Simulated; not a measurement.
# Electron bands of WS₂

A single layer of WS₂ with a hexagonal cell, 3.2 Å from its lowest to its highest nuclei, a = 3.160 Å in the plane. These bands were calculated with the PBE functional (a plane-wave cutoff of 420 eV and 9 × 9 × 1 k-points). Dots are the computed points. Zero is the top of the valence band.

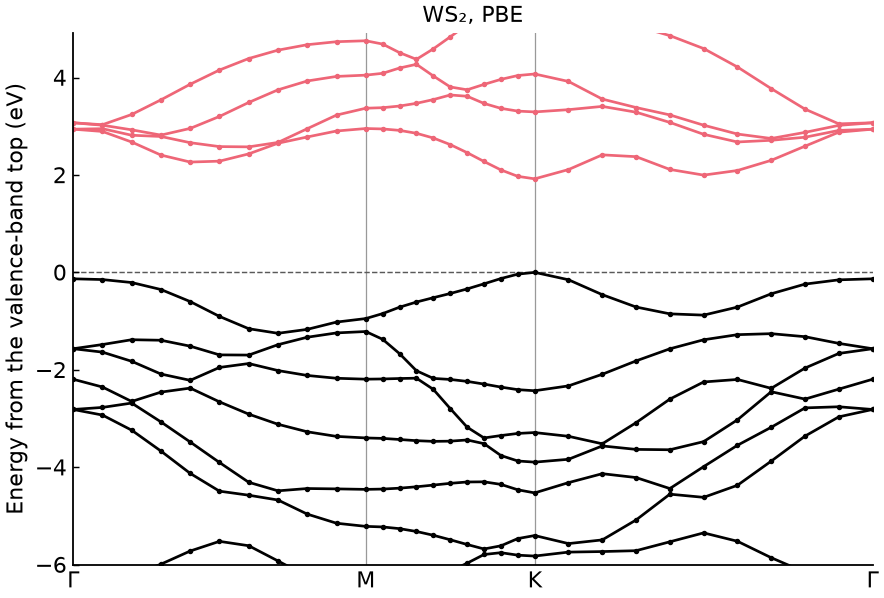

Both band edges lie at K on this path. The smallest gap on the path, 1.92 eV, is a vertical one to within 0.01 eV. Gaps from PBE tend to fall short of measured ones, often by a third or more. Spin–orbit coupling is left out.

| point | highest filled (eV) | lowest empty (eV) | difference (eV) |
| --- | --- | --- | --- |
| Γ | −0.13 | 2.94 | 3.07 |
| M | −0.95 | 2.95 | 3.90 |
| K | 0.00 | 1.92 | 1.92 |

Run time: 12 s on 1 × NVIDIA H100 80GB HBM3 (shared by up to 6 runs) with 3 threads of AMD EPYC 7R13 (Zen 3), shared host (SCF and bands, PBE, WS2, 3 atoms, k-mesh 9×9×1, cutoff 420 eV).
